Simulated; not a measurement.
**SiPH (singlet): trial inputs and their diagnosis at a displaced geometry (v1)**

2 inputs are run for SiPH (singlet) as typed; the log has to tell whether the result can be used and what must change.

Method: the settings change from run to run; program: unnamed code, Gaussian basis.

9 further runs of the same task are left out: 5 that didn't finish, 4 set aside as unsound or not needed.

## 1. What is computed

The geometry is a PBE0/def2-TZVP stationary point (not a proven minimum) with its atoms shifted at random (size 0.040 Å).

3 atoms, charge 0, spin multiplicity 1.

Atoms are counted from 1 here; the program's logs count them from 0.

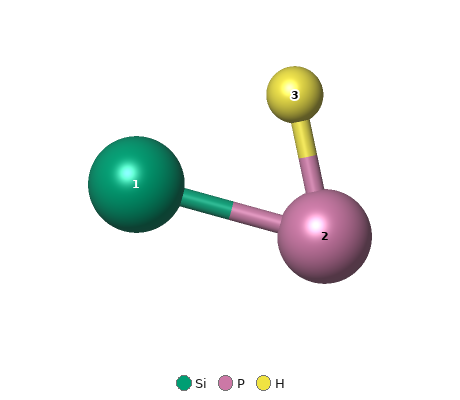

The structure; silicon teal, phosphorus pink, hydrogen yellow; atoms are numbered from 1 in the order of the file.

## 2. Attempt 1

The input, in.yaml:

```yaml
crystal:
  periodic: [false, false, false]
  atoms:
    - {symbol: Si, position_ang: [-0.000361, -0.002204, 1.083321]}
    - {symbol: P, position_ang: [-0.001194, -0.041152, -0.972623]}
    - {symbol: H, position_ang: [0.046770, 1.326007, -0.297465]}
basis:
  gaussian: {orbitals: cc-pVDZ}
correlation: {method: sc_nevpt2, electrons: outside_noble_gas, active_space: {window: {electrons: 2, orbitals: 2}, places: [1, 2]}}
```

Launch:

```bash
$ dft run in.yaml --threads 1 --pin off --events-out ev --progress --plain --max-ram 2393MiB
```

Output:

```text
Error: invalid value for `correlation.active_space`: name one of window, places and ras
```

Wall time 0.07 s (1 thread of Intel Xeon at 2.50GHz, shared host).

Diagnosis: The run was refused. The active space is defined twice. Cure: keep one definition.

## 3. Attempt 2

The input, in.yaml:

```yaml
crystal:
  periodic: [false, false, false]
  atoms:
    - {symbol: Si, position_ang: [-0.000361, -0.002204, 1.083321]}
    - {symbol: P, position_ang: [-0.001194, -0.041152, -0.972623]}
    - {symbol: H, position_ang: [0.046770, 1.326007, -0.297465]}
basis:
  gaussian: {orbitals: def2-TZVP}
correlation: {active_space: {window: {electrons: 2, orbitals: 2}, states: [{multiplicity: 1, weights: [1, 1]}], root: 2}}
```

The command is unchanged.

Output:

```text
Error: the active space averages no state 2, counted from zero
```

It took 0.06 s on 1 thread of Intel Xeon at 2.50GHz, shared host.

What is wrong: The run was refused. The root asked for lies beyond the states averaged. Cure: average more states or name a lower root.

## 4. Summary

```csv
attempt,level,ended,cause,time
1,"NEVPT2(2,2)/cc-pVDZ",refused,the active space is defined twice,0.07 s
2,"CASSCF(2,2)/def2-TZVP",refused,the root asked for lies beyond the states averaged,0.06 s
```

2 refused.
